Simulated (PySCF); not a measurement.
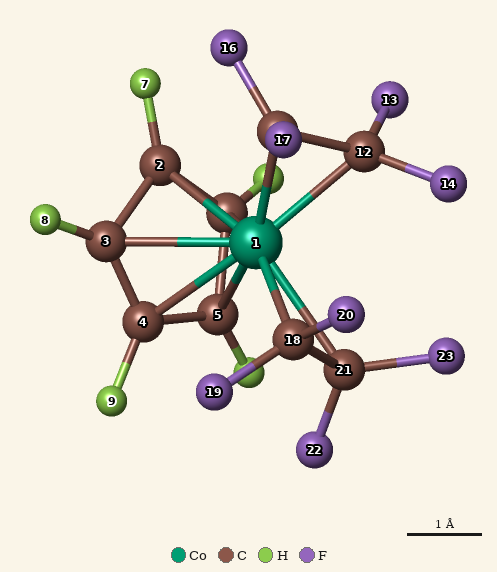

Starting structure of C$_{9}$H$_{5}$CoF$_{8}$. A ball-and-stick model, seen from a free direction.

The start comes from GFN2-xTB. Its atoms were then displaced at random by about 0.03 Å.

Level of theory: PBE0-D3(BJ)/def2-SVP geometry optimisation, gas phase (PySCF 2.14.0, density-fitted response routines).

```xyz
23

Co    0.0775   -0.0920   -0.0944
C     1.1435   -0.2313    1.6430
C     0.0644   -1.2070    1.6531
C    -0.9895   -0.5067    1.6176
C    -0.8194    0.8834    1.5985
C     0.5630    1.0894    1.6740
H     2.2420   -0.4255    1.7721
H     0.3100   -2.2447    1.7860
H    -2.0803   -0.9303    1.7568
H    -1.5631    1.6694    1.7636
H     1.0805    1.9965    1.8124
C     1.3267    0.6720   -1.3595
F     2.0822    1.5991   -0.8903
F     0.8898    1.0888   -2.5766
C     1.5294   -0.7525   -1.1294
F     2.6580   -1.0420   -0.4472
F     1.3585   -1.5954   -2.1000
C    -1.2851   -0.6408   -1.4159
F    -2.0424   -1.6850   -0.9816
F    -0.9811   -0.8949   -2.6824
C    -1.6224    0.6790   -1.0736
F    -2.6863    0.8338   -0.3810
F    -1.3988    1.7262   -1.9670
```

Question: What does the optimiser find from here?

Answer: Over 12 geometry steps the energy falls by 38.4 kcal/mol. F13 moves most after the best rigid fit: 0.21 Å. By element the largest moves are F 0.21 Å, H 0.18 Å, Co 0.12 Å, C 0.10 Å. Among the contacts that change: C3–C4 1.266 → 1.411 Å, Co1–C21 2.108 → 1.981 Å, C4–H9 1.178 → 1.088 Å, Co1–C15 1.901 → 1.983 Å. Among the angles between lasting bonds that change: Co1–C5–H10 136.7° → 124.1°, C4–C3–H8 136.7° → 126.7°, Co1–C6–H11 133.0° → 123.5°. Cost: 7.3 min on 2 threads of AMD EPYC 9R45 96-Core Processor, with other jobs on the host.

Step by step:

| step | E − E(0), kcal/mol |
| --- | --- |
| 0 | 0.00 |
| 1 | -31.33 |
| 2 | -35.44 |
| 3 | -37.15 |
| 4 | -37.80 |
| 5 | -38.06 |
| 6 | -38.19 |
| 7 | -38.27 |
| 8 | -38.31 |
| 9 | -38.34 |
| 10 | -38.35 |
| 11 | -38.36 |
| 12 | -38.36 |

Final geometry:

```xyz
23

Co    0.0054   -0.0079   -0.0564
C     1.1741   -0.1993    1.6555
C     0.1525   -1.1992    1.6556
C    -1.0880   -0.5263    1.6408
C    -0.8318    0.8854    1.6465
C     0.5643    1.0822    1.6717
H     2.2438   -0.3871    1.6421
H     0.3076   -2.2761    1.6369
H    -2.0715   -0.9881    1.5911
H    -1.5911    1.6629    1.6165
H     1.0834    2.0376    1.6365
C     1.3223    0.7096   -1.2841
F     2.2207    1.5412   -0.7406
F     0.9704    1.1490   -2.4861
C     1.5255   -0.6981   -1.1267
F     2.5930   -1.1222   -0.4401
F     1.3491   -1.5144   -2.1518
C    -1.2963   -0.7014   -1.3429
F    -2.1129   -1.6463   -0.8676
F    -0.9632   -0.9876   -2.5925
C    -1.5768    0.6630   -1.0411
F    -2.6744    0.9179   -0.3152
F    -1.4488    1.5947   -1.9700
```

After the run, drawn alike:

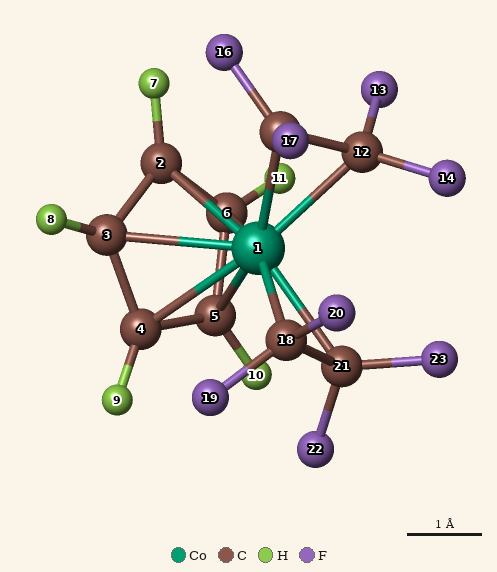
